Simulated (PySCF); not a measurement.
Excited-state calculation of C5H6BCl2 (charge +1)

C5H6BCl2, charge +1, computed with TDDFT PBE0/def2-SVPD, vertical, gas phase, core orbitals frozen in the response (PySCF 2.14.0).

Some settings of this run were made unusual or wrong on purpose. The geometry comes from this level: GFN2-xTB, altered.

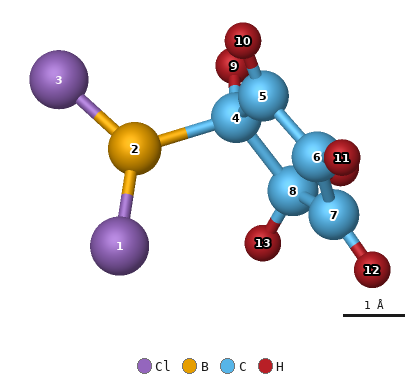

The input geometry (ball-and-stick view, seen at a tilt; atoms are numbered from 1 in the order of the input).

Input file:
```
{"job": {"kind": "uv", "xc": "PBE0", "basis": "def2-SVPD", "nstates": 3, "ntriplets": 5, "tda": false, "scf": {"max_cycle": 73}}, "charge": 1, "multiplicity": 1}
Cl     1.714099     2.013955    -0.311426
B      1.955333     0.338882     0.095303
Cl     3.440283    -0.370517     0.627241
C      0.545344    -0.708329    -0.015665
C     -0.221970    -0.398981     1.219721
C     -1.382384     0.387732     0.916599
C     -1.501632     0.507491    -0.488449
C     -0.415204    -0.273831    -1.181834
H      0.953212    -1.750421    -0.077183
H      0.086766    -0.715356     2.237762
H     -2.078970     0.812333     1.665756
H     -2.285644     1.078299    -1.027381
H      0.056307     0.279569    -2.037764
H     -0.866240    -1.201315    -1.645510
```

The first line tells a small driver script what to run in PySCF; the rest is the geometry in Å.

Launch command:
```bash
OMP_NUM_THREADS=1 python <driver script> task.json out
```

What the program printed:
```
final grid: 122976 points
cycle   1  E = -1138.1333952025  dE =  1.045e+00  |g| = 3.466e-01  |ddm| = 5.505e+00
cycle   2  E = -1138.0983519358  dE =  3.504e-02  |g| = 5.210e-01  |ddm| = 1.501e+00
cycle   3  E = -1138.1725215903  dE = -7.417e-02  |g| = 6.657e-02  |ddm| = 8.787e-01
cycle   4  E = -1138.1730503622  dE = -5.288e-04  |g| = 5.171e-02  |ddm| = 2.091e-01
cycle   5  E = -1138.1738023292  dE = -7.520e-04  |g| = 8.750e-03  |ddm| = 9.970e-02
cycle   6  E = -1138.1738207366  dE = -1.841e-05  |g| = 3.192e-03  |ddm| = 2.140e-02
cycle   7  E = -1138.1738235235  dE = -2.787e-06  |g| = 8.839e-04  |ddm| = 7.799e-03
cycle   8  E = -1138.1738237387  dE = -2.152e-07  |g| = 1.339e-04  |ddm| = 1.971e-03
cycle   9  E = -1138.1738237434  dE = -4.686e-09  |g| = 5.875e-05  |ddm| = 3.764e-04
cycle  10  E = -1138.1738237444  dE = -1.018e-09  |g| = 1.227e-05  |ddm| = 1.321e-04
cycle  11  E = -1138.1738237444  dE = -5.025e-11  |g| = 3.528e-06  |ddm| = 3.288e-05
converged SCF energy = -1138.1738237444

Static polarisability (au): isotropic 94.615, principal 78.174 86.097 119.574

Singlet excitations
state   eV       nm        f      main configurations
  1   3.9369    314.9   0.04171   H->L 0.74, H-1->L 0.23
  2   4.1042    302.1   0.08524   H-1->L 0.72, H->L 0.22
  3   4.3232    286.8   0.00321   H-2->L 0.94

Triplet excitations (Tamm-Dancoff, eV): 2.7406 3.5129 3.9148 4.2859 5.0962
```

Outcome:

```csv
quantity,value
outcome,converged
total energy,−1138.173824 hartree
HOMO,−13.24 eV
LUMO,−8.47 eV
mean polarisability,94.62 a.u.
lowest singlet excitation,3.94 eV
hardware,"1 CPU thread, shared host"
wall time,44 s
peak memory,0.89 GiB
```

Some settings of this run were drawn to be unusual or wrong. It converged; results that depend on the unusual settings are not reference values.

Hardware: one thread of Intel Xeon Platinum 8259CL. The machine was shared with other jobs.
